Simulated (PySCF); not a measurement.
C₄H₆F₂OSi

The calculation's input:

```
{"job": {"kind": "uv", "xc": "B3LYP", "basis": "def2-SVPD", "nstates": 8, "ntriplets": 3}, "charge": 0, "multiplicity": 1}
C      2.883213     0.705759    -0.173115
C      1.839121    -0.074731     0.083411
C      0.490941     0.482551     0.313078
O      0.276920     1.680887     0.320142
Si    -0.944756    -0.766028     0.620790
F     -0.579871    -2.088494    -0.238227
C     -2.545507     0.001846    -0.083725
F     -3.661997    -0.647341     0.406601
H      2.758118     1.776333    -0.217198
H      3.871913     0.315758    -0.345911
H      1.924223    -1.150341     0.126003
H     -1.059179    -1.215280     1.996034
H     -2.652532     1.052947     0.195344
H     -2.601286    -0.074339    -1.174737
```

Launched as:

```sh
OMP_NUM_THREADS=1 python probes_run.py task.json out
```

Geometry: GFN2-xTB.

These are results of PySCF, B3LYP/def2-SVPD, SCF density, gas phase, not measurements.

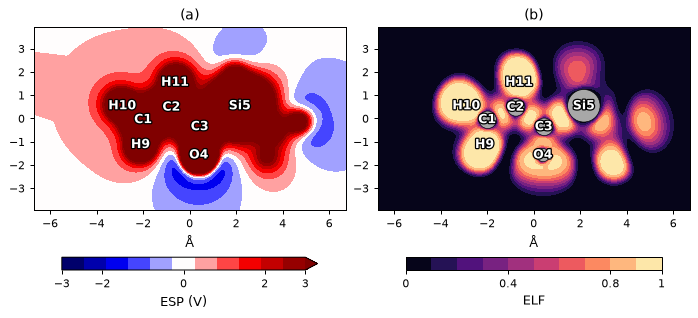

Figure 1. (a) molecular electrostatic potential; (b) electron localisation function on the plane of atoms O4, C3 and Si5. Grey discs cover the atomic cores in the ELF map.

What does the map show?

Answer. The section cuts through C, O, Si and H sites. C–O (1.22 Å): the ELF peaks at about 0.85 between the atoms; a short, multiple covalent bond. C–C (1.33 Å): the ELF peaks at about 0.95 between the atoms: a short, multiple covalent bond. C–Si (1.93 Å): the ELF peaks at about 1 between the atoms (a covalent bond). C–H (1.08 Å): the ELF climbs to about 1 towards the hydrogen, as it does in any bond to H; an ordinary covalent bond to hydrogen. C–C (1.48 Å): the ELF peaks at about 0.95 between the atoms: localised, covalent bonding. The ELF also peaks beside O4 and F8, away from the bonds: lone-pair regions. In this plane, outside the dense part of the molecule, the potential is most negative (−1.6 V) near O4.

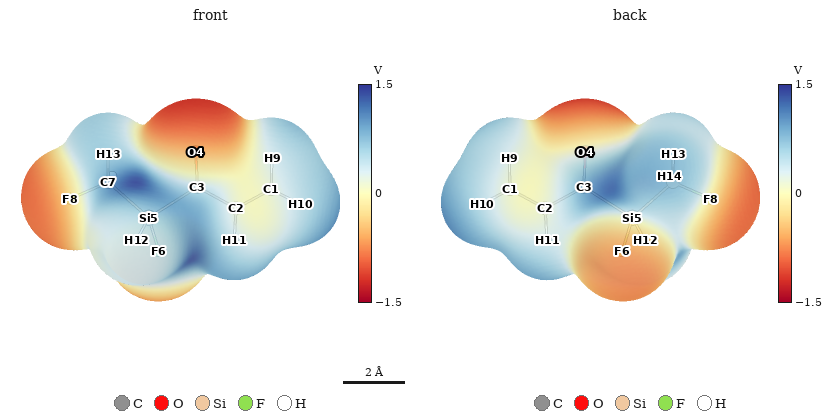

Figure 2. The molecular electrostatic potential painted on the density surface at 0.001 e/bohr³, seen from the front and from behind; red is negative and blue positive.

Describe the electrostatic potential map.

Answer. The most negative region (about −1.2 V) lies over O4, the most positive (about +1.3 V) over Si5. O4 is a likely acceptor of a hydrogen bond.

Run time: the TDDFT B3LYP/def2-SVPD run behind this (14 atoms in its input) needed 1.7 min of wall time on one thread of Intel Xeon at 2.5 GHz, with a peak memory of 0.84 GiB. The host was shared, so the time is rough.
